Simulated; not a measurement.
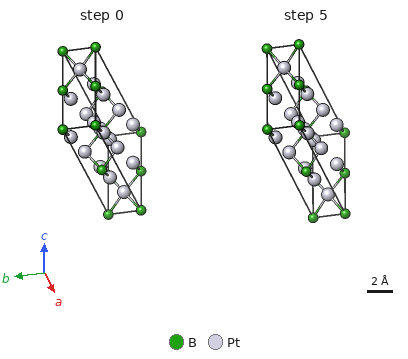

The structure of crystalline BPt3 (a generated structure, set up in C2/m) (coarse preliminary run) before (left) and after (right) a relaxation, at one scale.

The picture is a ball-and-stick view of the conventional cell (2 times the calculation's cell), seen from a free direction. Lengths and directions refer to the drawn axes.

The calculation used an electronic-structure code, DFT PBE, scalar-relativistic, plane waves, PAW. Settings: plane-wave cutoff 420 eV; k-point mesh 6 × 6 × 4; occupations gaussian; smearing width 0.1 eV; no spin polarisation; cell and atoms relaxed; force threshold 0.04 eV/Å; at most 70 steps.

Summarise the run.

The largest moves relative to the cell, 0.049 Å, are those of Pt atoms. B stays in place. The drawn cell changes as follows: a 11.829 → 11.937 Å (+0.9 %), b 2.857 → 2.799 Å (−2.0 %), c 6.945 → 7.132 Å (+2.7 %), β 106.0° → 108.3°; the volume changes by +0.3 %. Among the contacts that change: B–Pt 2.253 → 2.285 Å. Bond angles that change, for instance: Pt–B–Pt 78.7° → 75.5°, B–Pt–B 78.7° → 75.5°, Pt–B–Pt 101.3° → 104.5°. The space group stays C2/m (No. 12). After 4 accepted moves (5 points after the start) the energy has fallen by 7.2 meV per atom. The largest force component goes from 0.11 to 0.019 eV/Å. Pressure: 0.37 GPa at the start and 0.01 GPa at the end. The SCF was repeated once at an unchanged geometry on a basis and grid sized afresh for the cell, which shifted the energy by less than 0.05 meV per atom at most. The run took 87 s on 1 thread of Intel(R) Xeon(R) Platinum 8488C (Sapphire Rapids), with other jobs on the host, peak memory 0.58 GiB.
